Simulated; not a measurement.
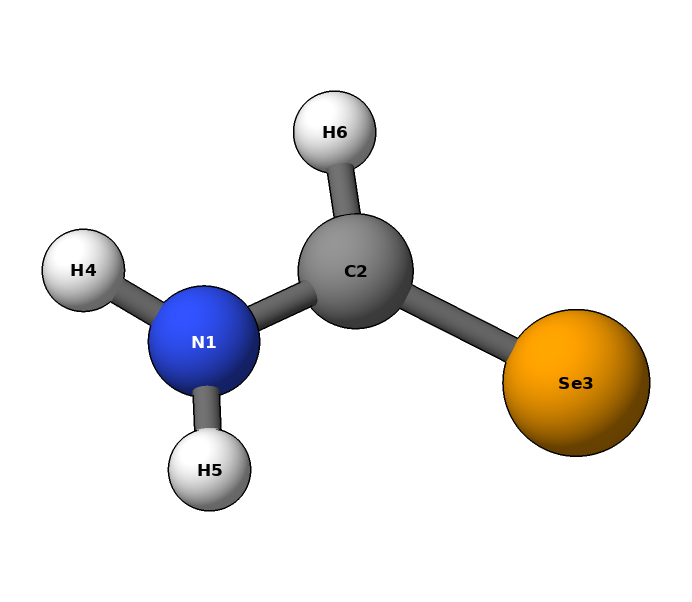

The questions are on Mulliken charges. The computed structure is the end point of a PBE0-D4/def2-TZVP optimisation. No frequency run is at hand to confirm it as a minimum. Properties computed with RKS PBE0-D4/def2-TZVP.

Question: Which atom carries the highest charge (most positive or least negative)?

Answer: H5 (0.26 e).

Question: And the lowest?

Answer: N1 (−0.34 e).

List the Mulliken charges.

| atom | value (e) |
| --- | --- |
| N1 | −0.34 |
| C2 | −0.07 |
| Se3 | −0.24 |
| H4 | 0.25 |
| H5 | 0.26 |
| H6 | 0.15 |

Mulliken values depend strongly on the basis set and can even reverse the polarity of a bond.

The PBE0-D4/def2-TZVP relaxation behind this (6 atoms in its input) took 16 s of wall time on 2 threads of Arm Neoverse V1. The host was shared, and the program was a development build.
